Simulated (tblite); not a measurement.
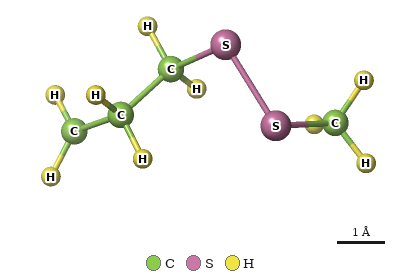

Starting structure of C$_{4}$H$_{9}$S$_{2}$ (multiplicity 2). A ball-and-stick model, seen face on.

All numbers below come from tblite, GFN2-xTB geometry optimisation, gas phase.

```xyz
15

C    -2.6821   -0.3091   -0.2152
C    -1.5447   -0.1747    0.7239
C    -0.5134    0.8550    0.2621
S     0.8398    1.1079    1.4430
S     1.8754   -0.6771    1.3624
C     2.9514   -0.4020   -0.0742
H    -3.2141   -1.2494   -0.2979
H    -3.1393    0.5783   -0.6514
H    -1.9313    0.0924    1.7191
H    -1.0755   -1.1657    0.8336
H    -0.1086    0.5888   -0.7201
H    -1.0173    1.8279    0.1400
H     3.6082    0.4565    0.1121
H     2.3706   -0.2422   -0.9805
H     3.5766   -1.2785   -0.2187
```

**Predict the outcome.**

The largest move after the best rigid fit is that of H7, 0.87 Å. By element the largest moves are H 0.87 Å, C 0.13 Å, S 0.12 Å. Near-neighbour distances that change, for instance: S4–S5 2.065 → 2.027 Å, C3–S4 1.814 → 1.831 Å, C1–H8 1.089 → 1.073 Å, C1–C2 1.481 → 1.467 Å. Among the angles between lasting bonds that change: C1–C2–H10 108.0° → 111.1°, H9–C2–H10 106.1° → 109.0°, H11–C3–H12 106.5° → 109.4°. After 93 geometry steps the energy has fallen by 0.091 eV. Cost: 0.53 s on 1 thread of Arm Neoverse V1, with other jobs on the host.

The structure at the end:

```xyz
15

C    -2.7201   -0.3234   -0.1302
C    -1.6165   -0.1338    0.8182
C    -0.5632    0.8193    0.2180
S     0.8460    1.0854    1.3568
S     1.8104   -0.6954    1.2686
C     2.9928   -0.4149   -0.0933
H    -2.6417   -1.0473   -0.9182
H    -3.5326    0.3761   -0.1633
H    -1.9702    0.3073    1.7530
H    -1.1182   -1.0827    1.0374
H    -0.1720    0.4306   -0.7217
H    -0.9812    1.8106    0.0525
H     3.6444    0.4128    0.1670
H     2.4533   -0.2058   -1.0118
H     3.5645   -1.3306   -0.1948
```

After the run, drawn alike:

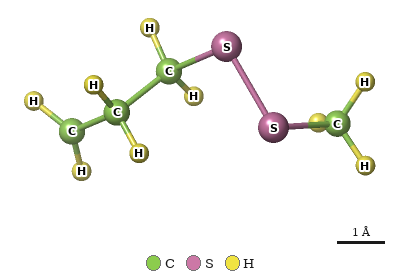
